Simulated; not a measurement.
# Ta: one change and its effect

System: Ta (Im-3m, 1 atom in the cell).
Method of run 1: DFT, PBE, all-electron PAW with datasets made for the crystal, scalar-relativistic, no spin polarisation.

Its volume is 0.68 times that of the source entry. Text and figures count atoms from 1; the logs count them from 0 in places.

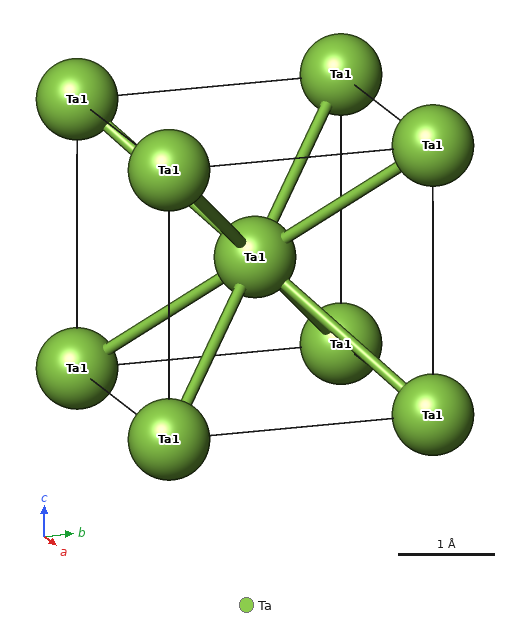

**Figure 1.** The structure as given in the input (ball-and-stick view of the cell 2 times as large as that of the calculation, set on its symmetry axes, seen slightly off an axis; atoms are numbered from 1 in the order of the input). Near neighbours in the crystal (not all of them lie inside the picture): Ta has 8 Ta at 2.53 Å.

### Input file, run 1
```yaml
crystal:
  lattice:
    - [-1.4601084332, 1.4601084332, 1.4601084332]
    - [1.4601084332, -1.4601084332, 1.4601084332]
    - [1.4601084332, 1.4601084332, -1.4601084332]
  atoms:
    - { symbol: Ta, position: [0.0, 0.0, 0.0] }
kpoints:
  mp_grid: { grid: [16, 16, 16] }
scf:
  occupations: { method: fermi_dirac, width: 0.05 }
hamiltonian:
  xc: pbe
  pseudopotentials: { kind: all_electron, datasets: crystal }
output:
  forces: true
  stress: true
  eigenvalues: true
```

Launched with:
```bash
dft run input.yaml --threads 1 --pin off --max-ram 2048MiB --backend cpu --events-out ev --progress --plain --runs-dir out
```

Hardware: 1 thread of Intel Xeon (Sapphire Rapids), 64 GiB of memory available, shared host.

### Output, shortened to warnings, some set-up lines, iterations and results (run 1)
```
Basis set: ecut = 300 eV, 141 PW (Γ), exchange–correlation on 30×30×30 points (8 copies of the dense FFT grid, shifted against one another)
Symmetry: 48 space group operations
k-points: 145 of 4096
Initial density: superposition of atomic densities (neutral atoms: chi_scale 0, normalization atom)
[...]
SCF iter   1: F=—  HF=-424567.304446 eV  |F-HF|=—  |Δ(HF+E_count)|=         —  Δρ=7.38e-2  dr2=5.87e-1  ethr=4.70e-3  ⟨swp⟩=2.0  Hψ=8737  notcnv=0
SCF iter   2: F=—  HF=-424567.091542 eV  |F-HF|=—  |Δ(HF+E_count)|=   2.13e-1  Δρ=2.72e-2  dr2=3.95e-2  ethr=3.00e-4  ⟨swp⟩=2.1  Hψ=6395  notcnv=0  defer=6
SCF iter   3: F=—  HF=-424567.092349 eV  |F-HF|=—  |Δ(HF+E_count)|=   8.06e-4  Δρ=4.21e-3  dr2=8.92e-4  ethr=3.00e-4  ⟨swp⟩=2.4  Hψ=3248  notcnv=0  defer=4
SCF iter   4: F=—  HF=-424567.090479 eV  |F-HF|=—  |Δ(HF+E_count)|=   1.87e-3  Δρ=1.41e-3  dr2=1.27e-4  ethr=6.86e-6  ⟨swp⟩=3.0  Hψ=4459  notcnv=0
SCF iter   5: F=—  HF=-424567.091221 eV  |F-HF|=—  |Δ(HF+E_count)|=   7.42e-4  Δρ=3.90e-4  dr2=2.86e-6  ethr=9.79e-7  ⟨swp⟩=3.0  Hψ=4341  notcnv=0
SCF iter   6: F=—  HF=-424567.091226 eV  |F-HF|=—  |Δ(HF+E_count)|=   5.20e-6  Δρ=1.27e-4  dr2=4.24e-7  ethr=2.20e-8  ⟨swp⟩=2.9  Hψ=2789  notcnv=0  defer=1
SCF iter   7: F=-424567.091227 eV  HF=-424567.091227 eV  |F-HF|=5.65e-9  |Δ(HF+E_count)|=   8.48e-7  Δρ=1.40e-5  dr2=1.29e-8  ethr=3.26e-9  ⟨swp⟩=3.0  Hψ=2771  notcnv=0
SCF 1 converged in 7 iterations: F = -424567.091227 eV  dr2 = 1.29e-8
  Residual-converged pass: ⟨swp⟩=3.0  Hψ=3021  notcnv=0  max |occ|·‖R‖ = 3.7e-6 eV (tolerance 3.7e-6 eV)  dr2=1.31e-8  dr2_onsite=8.59e-9  max |Δocc| = 2.0e-10
SCF converged after 7 iterations
Free energy (F): -424567.091227 eV
Harris-Foulkes:  -424567.091227 eV  (|F-HF|=5.65e-9)
Internal energy: -424567.083984 eV  (E = F + TS)
E sigma→0 (E₀):  -424567.087606 eV
Entropy (-TS):   -0.007243 eV (-7.243 meV/atom)
Past the cutoff: the bands carry plane waves up to 1.75 times it, of which those up to 1.5 times it add -0.000596 eV an atom, each by itself; the spheres take 0.000235 eV an atom off the energy for waves past 1.75 times it
By the cutoff:   a pressure is off by up to 0.011 GPa (1.2 times the spheres' own share and the shells' term, over an atom's volume, and 0.004 GPa: a bound that held against runs at twice the plane waves)
Past the cutoffs: a stress includes 0.0114 GPa for waves and charges beyond them, in addition to the slope of what the spheres take
In the spheres:  the bands' charges fall short by 1.7e-6 e at most (sound up to 1e-3), those of shells solved beside the bands by 1.8e-6 e (sound up to 5e-4)
Fermi energy:    36.848779 eV
--- Per-component energies (eV) ---
  E_band       = 132.058315
  E_kinetic    = 282.258125
  E_local      = -3395.315867  (includes V_loc(G=0)·N_el)
  E_nonlocal   = 80.303908
  E_hartree    = 1885.488873
  E_xc         = -131.886700
  E_vxc        = -158.074032  (∫ρ·V_xc dr)
  E_paw        = -432284.028075  (= ΣΔE_a)
  E_vpaw       = -15985.177776  (= ΣTr[D̂ρ^β])
  E_ewald      = -6540.999909
  E_smearing   = -0.007243  (= −TS)
  E_closure    = 15537.095661  (closes the sum)
  Σ components = -424567.091227   (vs F -424567.091227, Δ=0.00e0)
  The terms above E_closure are by the made datasets' own strengths, without shells solved beside the bands.
--- Forces (eV/Å), atoms counted from 1 ---
  atom   1  Ta    -0.00000000     0.00000000     0.00000000
  max |Σ_I F_I| component: 9.45e-32 eV/Å
--- Stress (GPa, compression-positive) ---
      150.743166       0.000000       0.000000
        0.000000     150.743166       0.000000
       -0.000000       0.000000     150.743166
  P = ⅓ Tr σ = 150.7432 GPa (1507.432 kbar)
  It holds what live shells' own plane waves past their cutoff add
```

Run 2 used a changed input.

### The two runs side by side

```csv
quantity,run 1,run 2
outcome,converged,converged
free energy per atom (eV),−424567.0912,−8064.9477
"energy per atom, smearing taken to zero (eV)",−424567.0876,−8064.9441
pressure (GPa),150.74,150.12
largest force (eV/Å),0.000,0.000
SCF iterations,7,6
irreducible k-points,145,145
plane waves at Γ,141,935
wall time (shared host),11 s,2.9 s
```

Which change of the input explains these differences?

The change (lines with − go, lines with + come):
```diff
-  pseudopotentials: { kind: all_electron, datasets: crystal }
+  pseudopotentials: { kind: nc }
```

The total energies belong to different models, so their difference says nothing on which is more stable or more accurate. The pressure goes from 150.74 to 150.12 GPa. The SCF takes 6 iterations against 7. The plane waves at Γ go from 141 to 935. On the same kind of shared host run 2 took about 0.28 times as long. The two runs start from different initial densities, which also moves the count.

### Output, shortened to warnings, some set-up lines, iterations and results (run 2)
```
Basis set: ecut = 1000 eV, 935 PW (Γ), exchange–correlation on 54×54×54 points (8 copies of the dense FFT grid, shifted against one another)
Symmetry: 48 space group operations
k-points: 145 of 4096
Initial density: superposition of atomic densities (chi_scale 0.1, normalization cell)
[...]
SCF iter   1: F=—  HF=-8065.073893 eV  |F-HF|=—  |Δ(HF+E_count)|=         —  Δρ=5.88e-2  dr2=3.05e-1  ethr=3.10e-3  ⟨swp⟩=5.1  Hψ=11637  notcnv=0
SCF iter   2: F=—  HF=-8064.980385 eV  |F-HF|=—  |Δ(HF+E_count)|=   9.35e-2  Δρ=2.88e-2  dr2=8.34e-2  ethr=1.13e-3  ⟨swp⟩=2.0  Hψ=4373  notcnv=0  defer=33
SCF iter   3: F=—  HF=-8064.947987 eV  |F-HF|=—  |Δ(HF+E_count)|=   3.24e-2  Δρ=6.37e-3  dr2=1.81e-3  ethr=3.09e-4  ⟨swp⟩=2.0  Hψ=5003  notcnv=0  defer=33
SCF iter   4: F=—  HF=-8064.947720 eV  |F-HF|=—  |Δ(HF+E_count)|=   2.67e-4  Δρ=4.95e-4  dr2=4.23e-6  ethr=6.71e-6  ⟨swp⟩=2.4  Hψ=3934  notcnv=0  defer=33
SCF iter   5: F=—  HF=-8064.947728 eV  |F-HF|=—  |Δ(HF+E_count)|=   7.90e-6  Δρ=9.17e-5  dr2=1.85e-7  ethr=1.57e-8  ⟨swp⟩=2.2  Hψ=4387  notcnv=0  defer=33
SCF iter   6: F=-8064.947728 eV  HF=-8064.947728 eV  |F-HF|=8.20e-10  |Δ(HF+E_count)|=   1.57e-7  Δρ=7.63e-6  dr2=2.25e-9  ethr=3.70e-10  ⟨swp⟩=6.2  Hψ=11890  notcnv=0
SCF 1 converged in 6 iterations: F = -8064.947728 eV  dr2 = 2.25e-9
SCF converged after 6 iterations
Free energy (F): -8064.947728 eV
Harris-Foulkes:  -8064.947728 eV  (|F-HF|=8.20e-10)
Internal energy: -8064.940462 eV  (E = F + TS)
E sigma→0 (E₀):  -8064.944095 eV
Entropy (-TS):   -0.007267 eV (-7.267 meV/atom)
Fermi energy:    39.655302 eV
--- Per-component energies (eV) ---
  E_band       = 470.709943
  E_kinetic    = 3567.988664
  E_local      = -3483.340934  (includes V_loc(G=0)·N_el)
  E_nonlocal   = -1646.318357
  E_hartree    = 1384.986113
  E_xc         = -1347.256038
  E_vxc        = -737.591261  (∫ρ·V_xc dr)
  E_ewald      = -6540.999909
  E_smearing   = -0.007267  (= −TS)
  E_closure    = 0.000000  (closes the sum)
  Σ components = -8064.947728   (vs F -8064.947728, Δ=0.00e0)
--- Forces (eV/Å), atoms counted from 1 ---
  atom   1  Ta     0.00000000    -0.00000000     0.00000000
  max |Σ_I F_I| component: 5.57e-29 eV/Å
--- Stress (GPa, compression-positive) ---
      150.117088      -0.000000       0.000000
       -0.000000     150.117088      -0.000000
       -0.000000      -0.000000     150.117088
  P = ⅓ Tr σ = 150.1171 GPa (1501.171 kbar)
```

For both runs: Spin–orbit coupling is left out, which matters for Ta. For run 1: The cell is under a pressure of 151 GPa at this level, so it is not at its equilibrium volume. For run 2: The cell is under a pressure of 150 GPa at this level, so it is not at its equilibrium volume.
